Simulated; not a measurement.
# A Mg vacancy in spinel MgGa2O4, 55 atoms, charge −2, part 2 of 2

PAW. Earlier steps stand in the parts before.

## (4) Nudged elastic band for the jump

in.yaml reads:

```yaml
crystal:
  lattice:
    - [8.359967, 0.000000, 0.000000]
    - [0.000000, 8.359967, 0.000000]
    - [0.000000, 0.000000, 8.359967]
  atoms:
    - { symbol: Ga, position: [0.500211, 0.000553, 0.000663] }
    - { symbol: Ga, position: [0.750507, 0.250860, 0.004281] }
    - { symbol: Ga, position: [0.750508, 0.004191, 0.250969] }
    - { symbol: Ga, position: [0.999588, 0.499964, 0.004270] }
    - { symbol: Ga, position: [0.249870, 0.750247, 0.000677] }
    - { symbol: Ga, position: [0.999580, 0.004191, 0.500057] }
    - { symbol: Ga, position: [0.503816, 0.499953, 0.500046] }
    - { symbol: Ga, position: [0.246214, 0.250849, 0.500026] }
    - { symbol: Ga, position: [0.246197, 0.499915, 0.250943] }
    - { symbol: Ga, position: [0.503843, 0.250850, 0.250974] }
    - { symbol: Ga, position: [0.750473, 0.746563, 0.500031] }
    - { symbol: Ga, position: [0.249859, 0.000559, 0.750351] }
    - { symbol: Ga, position: [0.750476, 0.499947, 0.746670] }
    - { symbol: Ga, position: [0.999552, 0.746537, 0.250966] }
    - { symbol: Ga, position: [0.999578, 0.250874, 0.746650] }
    - { symbol: Ga, position: [0.500174, 0.750227, 0.750340] }
    - { symbol: O, position: [0.508262, 0.008582, 0.237967] }
    - { symbol: O, position: [0.732639, 0.232983, 0.233073] }
    - { symbol: O, position: [0.508262, 0.237854, 0.008705] }
    - { symbol: O, position: [0.737535, 0.008608, 0.008700] }
    - { symbol: O, position: [0.017312, 0.517644, 0.233144] }
    - { symbol: O, position: [0.241722, 0.742079, 0.237903] }
    - { symbol: O, position: [0.012421, 0.742071, 0.008675] }
    - { symbol: O, position: [0.241721, 0.512792, 0.008657] }
    - { symbol: O, position: [0.012415, 0.008575, 0.742163] }
    - { symbol: O, position: [0.241739, 0.237797, 0.742185] }
    - { symbol: O, position: [0.017327, 0.233064, 0.517753] }
    - { symbol: O, position: [0.241728, 0.008560, 0.512889] }
    - { symbol: O, position: [0.263945, 0.260837, 0.260950] }
    - { symbol: O, position: [0.486170, 0.490092, 0.260932] }
    - { symbol: O, position: [0.486171, 0.260832, 0.490200] }
    - { symbol: O, position: [0.263989, 0.490113, 0.490202] }
    - { symbol: O, position: [0.508198, 0.512770, 0.742172] }
    - { symbol: O, position: [0.737429, 0.742081, 0.742194] }
    - { symbol: O, position: [0.508211, 0.742071, 0.512882] }
    - { symbol: O, position: [0.732685, 0.517664, 0.517757] }
    - { symbol: O, position: [0.760483, 0.764300, 0.260942] }
    - { symbol: O, position: [0.989724, 0.986549, 0.260955] }
    - { symbol: O, position: [0.989715, 0.764360, 0.490230] }
    - { symbol: O, position: [0.760458, 0.986544, 0.490203] }
    - { symbol: O, position: [0.760472, 0.260864, 0.764400] }
    - { symbol: O, position: [0.989732, 0.490131, 0.764468] }
    - { symbol: O, position: [0.989739, 0.260855, 0.986640] }
    - { symbol: O, position: [0.760483, 0.490103, 0.986651] }
    - { symbol: O, position: [0.260727, 0.761113, 0.761221] }
    - { symbol: O, position: [0.489445, 0.989834, 0.761243] }
    - { symbol: O, position: [0.489466, 0.761136, 0.989945] }
    - { symbol: O, position: [0.260758, 0.989837, 0.989947] }
    - { symbol: Mg, position: [0.375023, 0.875417, 0.375449] }
    - { symbol: Mg, position: [0.375038, 0.375338, 0.875525] }
    - { symbol: Mg, position: [0.122285, 0.128086, 0.128192] }
    - { symbol: Mg, position: [0.875009, 0.875387, 0.875501] }
    - { symbol: Mg, position: [0.627716, 0.622663, 0.128186] }
    - { symbol: Mg, position: [0.627698, 0.128065, 0.622781] }
    - { symbol: Mg, position: [0.122317, 0.622688, 0.622776] }
  symmetry: { detect: false }
kpoints:
  mp_grid: { grid: [1, 1, 1], shift: [0.25, 0.25, 0.25] }
hamiltonian:
  xc: pbesol
total_charge: -2
scf:
  occupations: { method: fermi_dirac, width: 0.01 }
neb:
  images: 5
  f_tol: 0.06
  max_iterations: 90
  relax_end_points: true
  final_atoms:
    - { symbol: Ga, position: [0.500211, 0.000553, 0.000663] }
    - { symbol: Ga, position: [0.750507, 0.250860, 0.004281] }
    - { symbol: Ga, position: [0.750508, 0.004191, 0.250969] }
    - { symbol: Ga, position: [0.999588, 0.499964, 0.004270] }
    - { symbol: Ga, position: [0.249870, 0.750247, 0.000677] }
    - { symbol: Ga, position: [0.999580, 0.004191, 0.500057] }
    - { symbol: Ga, position: [0.503816, 0.499953, 0.500046] }
    - { symbol: Ga, position: [0.246214, 0.250849, 0.500026] }
    - { symbol: Ga, position: [0.246197, 0.499915, 0.250943] }
    - { symbol: Ga, position: [0.503843, 0.250850, 0.250974] }
    - { symbol: Ga, position: [0.750473, 0.746563, 0.500031] }
    - { symbol: Ga, position: [0.249859, 0.000559, 0.750351] }
    - { symbol: Ga, position: [0.750476, 0.499947, 0.746670] }
    - { symbol: Ga, position: [0.999552, 0.746537, 0.250966] }
    - { symbol: Ga, position: [0.999578, 0.250874, 0.746650] }
    - { symbol: Ga, position: [0.500174, 0.750227, 0.750340] }
    - { symbol: O, position: [0.508262, 0.008582, 0.237967] }
    - { symbol: O, position: [0.732639, 0.232983, 0.233073] }
    - { symbol: O, position: [0.508262, 0.237854, 0.008705] }
    - { symbol: O, position: [0.737535, 0.008608, 0.008700] }
    - { symbol: O, position: [0.017312, 0.517644, 0.233144] }
    - { symbol: O, position: [0.241722, 0.742079, 0.237903] }
    - { symbol: O, position: [0.012421, 0.742071, 0.008675] }
    - { symbol: O, position: [0.241721, 0.512792, 0.008657] }
    - { symbol: O, position: [0.012415, 0.008575, 0.742163] }
    - { symbol: O, position: [0.241739, 0.237797, 0.742185] }
    - { symbol: O, position: [0.017327, 0.233064, 0.517753] }
    - { symbol: O, position: [0.241728, 0.008560, 0.512889] }
    - { symbol: O, position: [0.263945, 0.260837, 0.260950] }
    - { symbol: O, position: [0.486170, 0.490092, 0.260932] }
    - { symbol: O, position: [0.486171, 0.260832, 0.490200] }
    - { symbol: O, position: [0.263989, 0.490113, 0.490202] }
    - { symbol: O, position: [0.508198, 0.512770, 0.742172] }
    - { symbol: O, position: [0.737429, 0.742081, 0.742194] }
    - { symbol: O, position: [0.508211, 0.742071, 0.512882] }
    - { symbol: O, position: [0.732685, 0.517664, 0.517757] }
    - { symbol: O, position: [0.760483, 0.764300, 0.260942] }
    - { symbol: O, position: [0.989724, 0.986549, 0.260955] }
    - { symbol: O, position: [0.989715, 0.764360, 0.490230] }
    - { symbol: O, position: [0.760458, 0.986544, 0.490203] }
    - { symbol: O, position: [0.760472, 0.260864, 0.764400] }
    - { symbol: O, position: [0.989732, 0.490131, 0.764468] }
    - { symbol: O, position: [0.989739, 0.260855, 0.986640] }
    - { symbol: O, position: [0.760483, 0.490103, 0.986651] }
    - { symbol: O, position: [0.260727, 0.761113, 0.761221] }
    - { symbol: O, position: [0.489445, 0.989834, 0.761243] }
    - { symbol: O, position: [0.489466, 0.761136, 0.989945] }
    - { symbol: O, position: [0.260758, 0.989837, 0.989947] }
    - { symbol: Mg, position: [0.375023, 0.875417, 0.375449] }
    - { symbol: Mg, position: [0.375038, 0.375338, 0.875525] }
    - { symbol: Mg, position: [-0.125000, 0.375000, 0.375000] }
    - { symbol: Mg, position: [0.875009, 0.875387, 0.875501] }
    - { symbol: Mg, position: [0.627716, 0.622663, 0.128186] }
    - { symbol: Mg, position: [0.627698, 0.128065, 0.622781] }
    - { symbol: Mg, position: [0.122317, 0.622688, 0.622776] }
```

Run with:

```console
$ dft run in.yaml --threads 8 --pin off --max-ram 118750MiB --runs-dir r --events-out ev --progress --plain --backend cuda --devices 0, --max-vram 170GiB
```

The log of this run was not kept. Its report gave:

```
                           item             value
                    plane waves             11459
                       k points                 1
                          bands               291
                      electrons               472
SCF iterations of the last step                 5
               free energy (eV)       -91239.8138
        E at zero smearing (eV)       -91239.8138
              Fermi energy (eV)             9.502
           largest force (eV/Å)  0.014 on atom 14
```

Wall time 18 s (1 × NVIDIA GB200 with 8 threads of Arm Neoverse-V2, shared host); peak host memory 2.2 GiB.

Images of the final band:

```
image  path (Å)  energy (eV)  Mg51: x      y  z (Å)
    0      0.00        0.000    1.022  1.071  1.072
    1      0.56        0.416    0.715  1.378  1.379
    2      1.13        0.446    0.394  1.699  1.700
    3      1.69        0.128    0.075  2.018  2.019
    4      2.26        0.261   -0.232  2.325  2.326
    5      2.82        0.528   -0.552  2.645  2.646
    6      3.67        0.000   -1.021  3.115  3.116
```

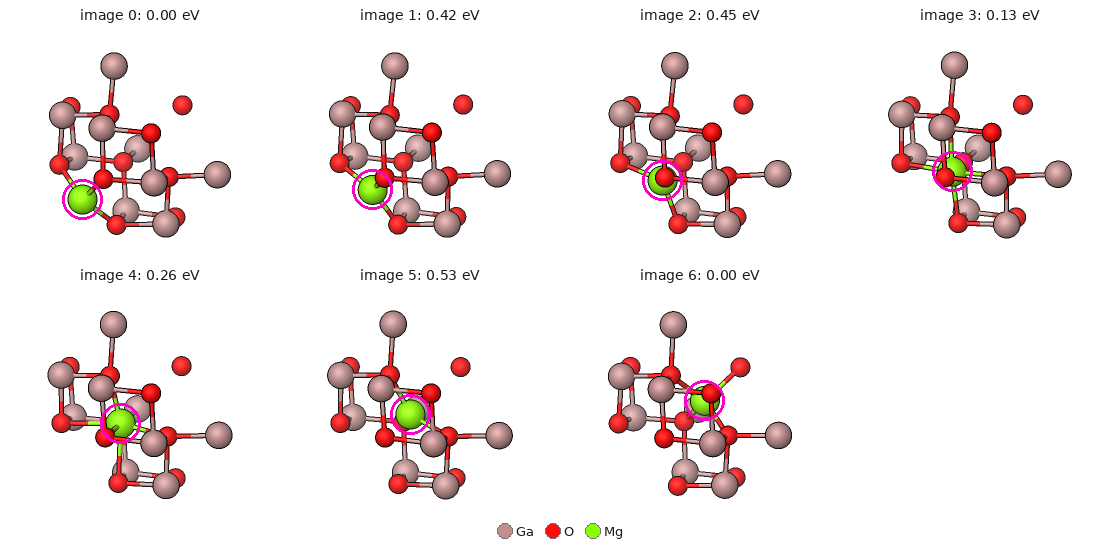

The atoms about the path in each image; Mg51 is ringed.

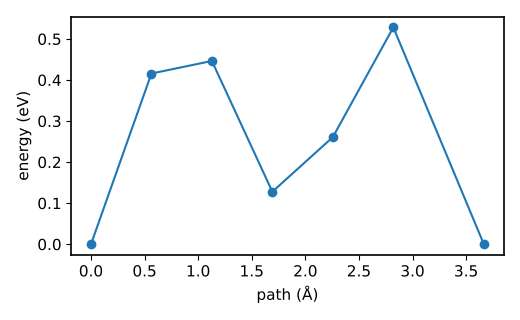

Energy along the path.

At the highest image the nearest atoms to Mg51 are O27 at 1.93 Å, O21 at 1.93 Å, O18 at 1.93 Å, O38 at 2.77 Å, O43 at 2.77 Å.

The barrier read from these images is 0.53 eV, at the single k point (¼, ¼, ¼) in a cell of 55 atoms; the order of the top was left open.

## (5) HSE06 on the same atoms

in.yaml reads:

```yaml
crystal:
  lattice:
    - [8.359967, 0.000000, 0.000000]
    - [0.000000, 8.359967, 0.000000]
    - [0.000000, 0.000000, 8.359967]
  atoms:
    - { symbol: Ga, position: [0.495683, 0.000007, 0.000109] }
    - { symbol: Ga, position: [0.749082, 0.250349, 0.998172] }
    - { symbol: Ga, position: [0.749082, 0.998071, 0.250450] }
    - { symbol: Ga, position: [0.000031, 0.501384, 0.998187] }
    - { symbol: Ga, position: [0.250389, 0.754771, 0.000138] }
    - { symbol: Ga, position: [0.000031, 0.998086, 0.501486] }
    - { symbol: Ga, position: [0.504700, 0.499630, 0.499731] }
    - { symbol: Ga, position: [0.252305, 0.250369, 0.501497] }
    - { symbol: Ga, position: [0.252305, 0.501396, 0.250470] }
    - { symbol: Ga, position: [0.492702, 0.249624, 0.249726] }
    - { symbol: Ga, position: [0.750774, 0.745682, 0.499718] }
    - { symbol: Ga, position: [0.250389, 0.000037, 0.754872] }
    - { symbol: Ga, position: [0.750775, 0.499617, 0.745783] }
    - { symbol: Ga, position: [0.000780, 0.757724, 0.249754] }
    - { symbol: Ga, position: [0.000780, 0.249653, 0.757826] }
    - { symbol: Ga, position: [0.500560, 0.749837, 0.749939] }
    - { symbol: O, position: [0.510458, 0.011188, 0.240104] }
    - { symbol: O, position: [0.733234, 0.236453, 0.236554] }
    - { symbol: O, position: [0.510458, 0.240003, 0.011289] }
    - { symbol: O, position: [0.733831, 0.010260, 0.010361] }
    - { symbol: O, position: [0.013820, 0.517178, 0.236612] }
    - { symbol: O, position: [0.239131, 0.739942, 0.240113] }
    - { symbol: O, position: [0.010293, 0.739893, 0.011289] }
    - { symbol: O, position: [0.240040, 0.516482, 0.010400] }
    - { symbol: O, position: [0.010292, 0.011188, 0.739994] }
    - { symbol: O, position: [0.239131, 0.240012, 0.740043] }
    - { symbol: O, position: [0.013820, 0.236511, 0.517279] }
    - { symbol: O, position: [0.240040, 0.010298, 0.516583] }
    - { symbol: O, position: [0.259114, 0.269951, 0.270052] }
    - { symbol: O, position: [0.490405, 0.490527, 0.261036] }
    - { symbol: O, position: [0.490406, 0.260935, 0.490628] }
    - { symbol: O, position: [0.265518, 0.492504, 0.492605] }
    - { symbol: O, position: [0.509967, 0.510452, 0.740413] }
    - { symbol: O, position: [0.739785, 0.740326, 0.740427] }
    - { symbol: O, position: [0.509967, 0.740312, 0.510553] }
    - { symbol: O, position: [0.738245, 0.512105, 0.512206] }
    - { symbol: O, position: [0.759953, 0.760051, 0.261071] }
    - { symbol: O, position: [0.980617, 0.991373, 0.269985] }
    - { symbol: O, position: [0.989606, 0.760072, 0.490646] }
    - { symbol: O, position: [0.757997, 0.985003, 0.492589] }
    - { symbol: O, position: [0.759953, 0.260970, 0.760152] }
    - { symbol: O, position: [0.989606, 0.490545, 0.760174] }
    - { symbol: O, position: [0.980617, 0.269883, 0.991473] }
    - { symbol: O, position: [0.757997, 0.492487, 0.985105] }
    - { symbol: O, position: [0.262147, 0.758334, 0.758435] }
    - { symbol: O, position: [0.492168, 0.988460, 0.758442] }
    - { symbol: O, position: [0.492168, 0.758341, 0.988562] }
    - { symbol: O, position: [0.267147, 0.983325, 0.983426] }
    - { symbol: Mg, position: [0.371978, 0.878513, 0.375050] }
    - { symbol: Mg, position: [0.371978, 0.374949, 0.878614] }
    - { symbol: Mg, position: [0.933995, 0.316442, 0.316544] }
    - { symbol: Mg, position: [0.875507, 0.878479, 0.878581] }
    - { symbol: Mg, position: [0.626902, 0.623465, 0.125548] }
    - { symbol: Mg, position: [0.626902, 0.125447, 0.623566] }
    - { symbol: Mg, position: [0.124982, 0.623484, 0.623585] }
  symmetry: { detect: false }
kpoints:
  mp_grid: { grid: [1, 1, 1], shift: [0.25, 0.25, 0.25] }
hamiltonian:
  xc: hse06
total_charge: -2
scf:
  occupations: { method: fermi_dirac, width: 0.01 }
output:
  forces: true
  eigenvalues: true
  populations: true
  charged_corrections: { epsilon: 9.5 }
  eigenstates: { kpoints: [[0.25, 0.25, 0.25]], e_range: [-6.0, 6.0], localisation: true }
```

Run with:

```console
$ dft run in.yaml --threads 8 --pin off --max-ram 118750MiB --runs-dir r --events-out ev --progress --plain --backend cuda --devices 0, --max-vram 170GiB
```

The log of this run was not kept. Its report gave:

```
                   item             value
            plane waves             11459
               k points                 1
                  bands               291
              electrons               472
         SCF iterations                16
   outer exchange loops                 2
       free energy (eV)       -92173.6815
E at zero smearing (eV)       -92173.6815
      Fermi energy (eV)             9.288
   largest force (eV/Å)  0.374 on atom 48
     monopole term (eV)             1.029
```

Wall time 9.7 s (1 × NVIDIA GB200 with 8 threads of Arm Neoverse-V2, shared host); peak host memory 2.6 GiB.

Top filled level 6.364 eV, lowest empty level 12.211 eV: 5.85 eV apart at the single k point (¼, ¼, ¼).

The states next to the gap (eigenstates.tsv), from the top filled level:

```
level (eV)  spin  filling  atoms sharing it  main element  its share  largest atom
     -0.44  both     2.00              20.2             O       0.92    O38 (0.11)
     -0.41  both     2.00              11.2             O       0.92    O36 (0.20)
     -0.34  both     2.00              14.2             O       0.93    O29 (0.19)
     -0.31  both     2.00              13.6             O       0.92    O29 (0.16)
     -0.21  both     2.00               3.9             O       0.93    O29 (0.49)
     -0.05  both     2.00               6.0             O       0.94    O38 (0.28)
      0.00  both     2.00               5.7             O       0.94    O48 (0.38)
      5.85  both     0.00              54.3             O       0.61             –
```

## (6) Outcome

This closing draws on all 2 parts.

| level | time | top filled to lowest empty (eV) |
| --- | --- | --- |
| PBEsol, relaxation | 2.9 s (GPU) | 3.98 |
| HSE06 | 9.7 s (GPU) | 5.82 |
| HSE06, at the band's top | 9.7 s (GPU) | 5.85 |

```
                   quantity                             value
                 relaxation  4 recorded steps, 1.10 eV gained
              largest shift                      0.10 Å (O27)
barrier forwards, backwards                     0.53, 0.53 eV
                       jump                      Mg by 3.54 Å
            band iterations                                 6
    top less start by HSE06                           0.56 eV
```

**What this shows.** Relaxation gains 1.10 eV, with shifts up to 0.10 Å (O27). The PBEsol barrier is 0.53 eV forwards and 0.53 eV back, about 20 times kT at 300 K, without charge corrections. The cell's size and k points aren't converged for it. The program's check left the order of the top open. On the same two geometries HSE06 gives 0.56 eV. At the same k points, PBEsol gives a spacing 1.85 eV smaller than the 5.82 eV of HSE06. In a defect cell this spacing can involve defect levels, so it need not be the gap.
